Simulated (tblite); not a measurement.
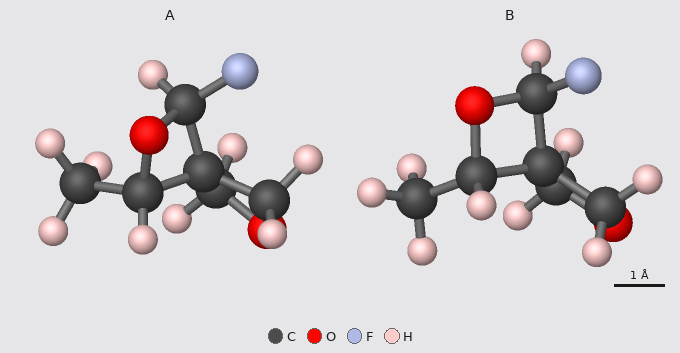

Two geometries of C6H9FO2, drawn at one scale. One is the start of a relaxation, the other its converged end. A ball-and-stick model, seen from a free direction.

The calculation used tblite 0.8.0, GFN2-xTB geometry optimisation, gas phase. 

Q: Which geometry has the lower energy?

A: Structure B is the relaxed one. The atom that moves furthest after the best rigid fit is an H atom (1.07 Å). By element the largest moves are H 1.07 Å, O 0.81 Å, F 0.40 Å, C 0.36 Å. Near-neighbour distances that change, for instance: C–C 1.471 → 1.540 Å, C–C 1.463 → 1.527 Å, C–O 1.405 → 1.445 Å, C–H 1.128 → 1.093 Å. Among the angles between lasting bonds that change: F–C–H 115.1° → 106.2°, O–C–H 116.6° → 110.1°, C–C–C 111.8° → 118.2°. Groups turn about C–C by about 50°, C–O by about 35°, C–C by about 35°. The energy falls by 27.5 kcal/mol in 94 geometry steps. Cost: 1.7 s on 1 thread of Intel(R) Xeon(R) Processor @ 2.50GHz, on a shared host.
